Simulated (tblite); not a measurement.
## Frequency calculation of C₂H₉NSi

System: C₂H₉NSi.
Method: IPEA1-xTB, R-SCC (tblite 0.8.0).

The geometry was optimised with IPEA1-xTB.

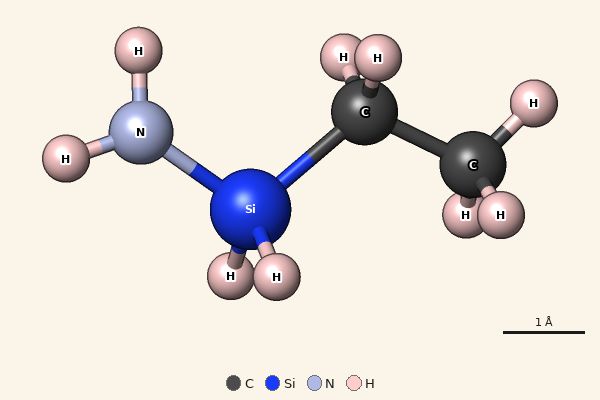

Figure 1. The input geometry (ball-and-stick view, seen at a tilt). Bond lengths as drawn: C–C 1.54 Å, C–H 1.09 to 1.10 Å, C–Si 1.90 Å, H–N 1.02 Å, H–Si 1.43 Å and N–Si 1.71 Å.

Input file (job.py):
```python
"""IPEA1-xTB harmonic vibrations"""
import json
import numpy as np
from tblite.interface import Calculator
from tblite.interface import symbols_to_numbers
from ase.data import atomic_masses

symbols = list(map(str, np.loadtxt("molecule.xyz", skiprows=2, usecols=0, dtype=str, ndmin=1)))
numbers = np.array(symbols_to_numbers(symbols))
positions = np.loadtxt("molecule.xyz", skiprows=2, usecols=(1, 2, 3), ndmin=2) / 0.529177210903

xtb = Calculator("IPEA1-xTB", numbers, positions, charge=0, uhf=0)
xtb.set("verbosity", 0)
xtb.set("accuracy", 0.1)
sp = xtb.singlepoint()
h = 0.1  # bohr
n = positions.size
H, D = np.zeros((n, n)), np.zeros((n, 3))
for a in range(n):
    g, d = [], []
    for sign in (1, -1):
        x = positions.ravel().copy()
        x[a] += sign * h
        xtb.update(x.reshape(-1, 3))
        y = xtb.singlepoint()
        g.append(y.get('gradient').ravel())
        d.append(y.get('dipole'))
    H[a], D[a] = (g[0] - g[1]) / (2 * h), (d[0] - d[1]) / (2 * h)
mass = np.repeat(atomic_masses[numbers], 3)
H = (H + H.T) / 2 / np.sqrt(np.outer(mass, mass))
# project out translations and rotations
com = positions - atomic_masses[numbers] @ positions / atomic_masses[numbers].sum()
T = [np.tile(v, len(numbers)) for v in np.eye(3)] + [np.cross(com, v).ravel() for v in np.eye(3)]
U, sv, _ = np.linalg.svd((np.array(T) * np.sqrt(mass)).T)
Q = U[:, (sv > 1e-3 * sv.max()).sum():]
w, V = np.linalg.eigh(Q.T @ H @ Q)
freq = np.sign(w) * np.sqrt(np.abs(w)) * 5140.487
inten = (((Q @ V).T / np.sqrt(mass)) @ D) ** 2
inten = inten.sum(axis=1) * 974.88
print(f"E = {sp.get('energy'):.8f} Eh, max gradient {np.abs(sp.get('gradient')).max():.2e} Eh/bohr")
print("mode   frequency/cm^-1   IR/(km/mol)")
for i, (v, s) in enumerate(zip(freq, inten), 1):
    print(f"{i:4d} {v:14.2f} {s:14.3f}")
zpe = freq[freq > 0].sum() / 2 / 219474.63
print(f"imaginary modes: {(freq < -10).sum()}, zero-point energy {zpe:.6f} Eh = {zpe * 2625.4996:.4f} kJ/mol")
out = {k: np.asarray(sp.get(k)).tolist() for k in ("energy", "gradient", "charges", "dipole", "orbital-energies", "orbital-occupations")}
out.update(symbols=symbols, positions=(positions * 0.529177210903).tolist(), frequencies=freq.tolist(), intensities=inten.tolist(), zpe=zpe)
json.dump(out, open("results.json", "w"))
```

File molecule.xyz:
```
13
start geometry
C     -1.354633     1.328548    -0.499383
C     -0.562561     0.370740     0.412038
Si     0.831572    -0.596641    -0.451763
N      1.544739    -1.570428     0.753526
H     -1.835877     0.784666    -1.315025
H     -2.132702     1.843338     0.069503
H     -0.699158     2.084657    -0.936801
H     -1.287574    -0.313497     0.881531
H     -0.170420     0.964358     1.253519
H      1.793401     0.303686    -1.011835
H      0.301272    -1.404492    -1.507928
H      1.270756    -1.612715     1.731611
H      2.321685    -2.216921     0.635808
```

Run as:
```bash
python job.py
```

What the program printed:
```
E = -15.67398397 Eh, max gradient 2.78e-05 Eh/bohr
mode   frequency/cm^-1   IR/(km/mol)
   1        -127.42          4.050
   2         -54.32          0.446
   3         110.80          0.086
   4         150.79          0.939
   5         297.67          8.769
   6         471.11          3.273
   7         596.72        298.345
   8         629.56         65.599
   9         681.34         29.953
  10         726.32        144.070
  11         746.11        143.713
  12         828.00        510.078
  13         942.73        296.585
  14         963.42         80.369
  15        1036.43         25.353
  16        1091.85         23.782
  17        1160.50         18.109
  18        1362.43          7.720
  19        1405.12         13.961
  20        1562.23          0.182
  21        1594.58          4.670
  22        1644.14        105.330
  23        1645.63          6.302
  24        1647.24          2.364
  25        2574.17        325.606
  26        2617.61        136.210
  27        3371.72         66.694
  28        3390.06         41.988
  29        3510.00         66.002
  30        3520.61         48.714
  31        3525.16         65.008
  32        3907.93          0.394
  33        3946.74          2.365
imaginary modes: 2, zero-point energy 0.117687 Eh = 308.9876 kJ/mol
```

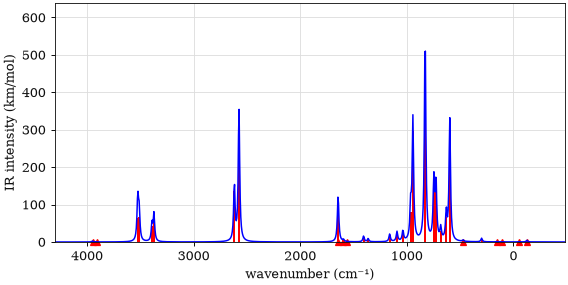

Figure 2. Harmonic infrared spectrum, unscaled: sticks (degenerate modes added up, dark ones marked on the axis) with a Lorentzian envelope of 16 cm⁻¹ full width, scaled to the tallest stick; imaginary modes are drawn at negative wavenumbers. 33 modes from 127i to 3947 cm⁻¹, 2 imaginary beyond 8i (127i, 54i cm⁻¹): not a minimum. The strongest line is at 828 cm⁻¹ (510 km/mol).

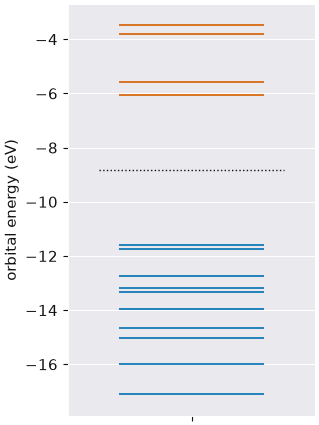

Figure 3. Orbital energies near the frontier; the dotted line parts filled from empty levels, and levels within 0.02 eV of each other stand side by side. Highest filled −11.60 eV, lowest empty −6.08 eV, 5.52 eV apart.

Key numbers:

```json
{"quantity": "outcome", "value": "converged"}
{"quantity": "total energy", "value": "−15.673984 hartree"}
{"quantity": "basis functions", "value": "42"}
{"quantity": "largest force", "value": "0.001 eV/Å"}
{"quantity": "HOMO", "value": "−11.60 eV"}
{"quantity": "LUMO", "value": "−6.08 eV"}
{"quantity": "zero-point energy", "value": "0.117687 hartree"}
{"quantity": "dipole moment", "value": "2.11 D"}
{"quantity": "wavenumbers, lowest and highest", "value": "127i and 3947 cm⁻¹"}
{"quantity": "hardware", "value": "1 thread of Intel Xeon @ 2.50GHz (Skylake/Cascade Lake), 189 GiB of memory available, shared host"}
{"quantity": "wall time", "value": "2.1 s"}
{"quantity": "peak memory", "value": "0.068 GiB"}
```

Settings chosen away from the usual ones: displacement. These settings are looser than, or depart from, a standard set-up, so the numbers are not reference values for this system.
